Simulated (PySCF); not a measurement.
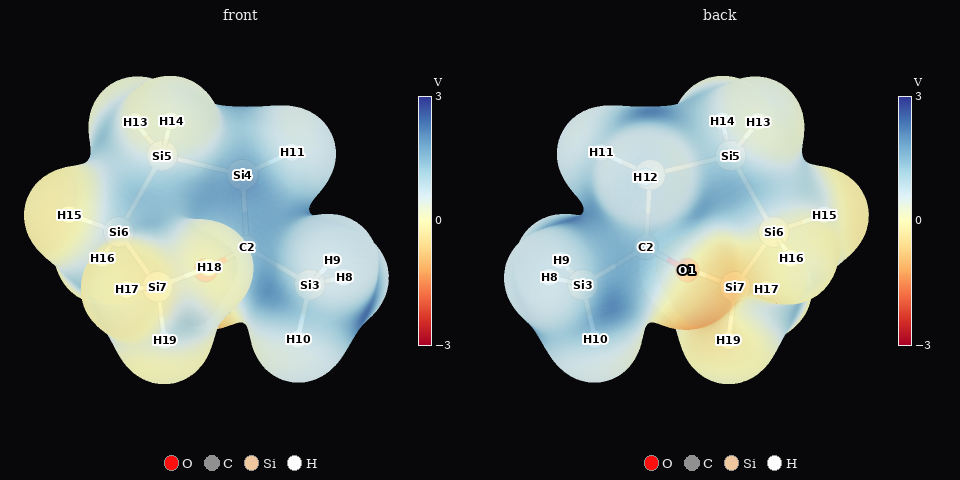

CH$_{12}$OSi$_{5}$ (SMILES O=C([SiH3])[SiH2][SiH2][SiH2][SiH3]). The electrostatic potential painted on the density surface at 0.004 e/bohr³, seen from the front and from behind; red is negative and blue positive.

Geometry: GFN2-xTB.

These are results of PBE0/pcSseg-1, SCF density, gas phase, non-relativistic in PySCF 2.14.0, not measurements.

```json
{"atom": "O", "x (Å)": "0.4144", "y (Å)": "1.0080", "z (Å)": "0.0058"}
{"atom": "C", "x (Å)": "1.2942", "y (Å)": "0.1507", "z (Å)": "-0.0111"}
{"atom": "Si", "x (Å)": "2.4167", "y (Å)": "0.0303", "z (Å)": "-1.5672"}
{"atom": "Si", "x (Å)": "1.3769", "y (Å)": "-1.0121", "z (Å)": "1.5316"}
{"atom": "Si", "x (Å)": "-0.8447", "y (Å)": "-0.9302", "z (Å)": "2.1706"}
{"atom": "Si", "x (Å)": "-1.9322", "y (Å)": "0.8055", "z (Å)": "1.0542"}
{"atom": "Si", "x (Å)": "-1.9797", "y (Å)": "0.7504", "z (Å)": "-1.2587"}
{"atom": "H", "x (Å)": "3.7963", "y (Å)": "0.0499", "z (Å)": "-1.0845"}
{"atom": "H", "x (Å)": "2.1052", "y (Å)": "-1.2571", "z (Å)": "-2.1863"}
{"atom": "H", "x (Å)": "2.1304", "y (Å)": "1.1460", "z (Å)": "-2.4604"}
{"atom": "H", "x (Å)": "2.0608", "y (Å)": "-2.2172", "z (Å)": "1.0470"}
{"atom": "H", "x (Å)": "2.3663", "y (Å)": "-0.3387", "z (Å)": "2.3818"}
{"atom": "H", "x (Å)": "-0.8895", "y (Å)": "-0.8609", "z (Å)": "3.6425"}
{"atom": "H", "x (Å)": "-1.4366", "y (Å)": "-2.2536", "z (Å)": "1.8925"}
{"atom": "H", "x (Å)": "-3.3410", "y (Å)": "0.7376", "z (Å)": "1.5232"}
{"atom": "H", "x (Å)": "-1.4796", "y (Å)": "2.0882", "z (Å)": "1.6062"}
{"atom": "H", "x (Å)": "-3.3539", "y (Å)": "0.5699", "z (Å)": "-1.7468"}
{"atom": "H", "x (Å)": "-1.2343", "y (Å)": "-0.4023", "z (Å)": "-1.7910"}
{"atom": "H", "x (Å)": "-1.4795", "y (Å)": "1.9449", "z (Å)": "-1.9328"}
```

**Which sites attract a positive test charge, and which a negative one?**

A positive charge is drawn to the negative regions and a negative charge to the positive ones. The most negative region (about −1.1 V) lies over O1, the most positive (about +2.2 V) over Si3 and Si4. O1 is a likely acceptor of a hydrogen bond.

Cost: the PBE0/pcSseg-1 NMR shielding run behind this (19 atoms in its input) took 67 s of wall time on one thread of Arm Neoverse V1, with a peak memory of 1.1 GiB. The host was shared with other jobs.
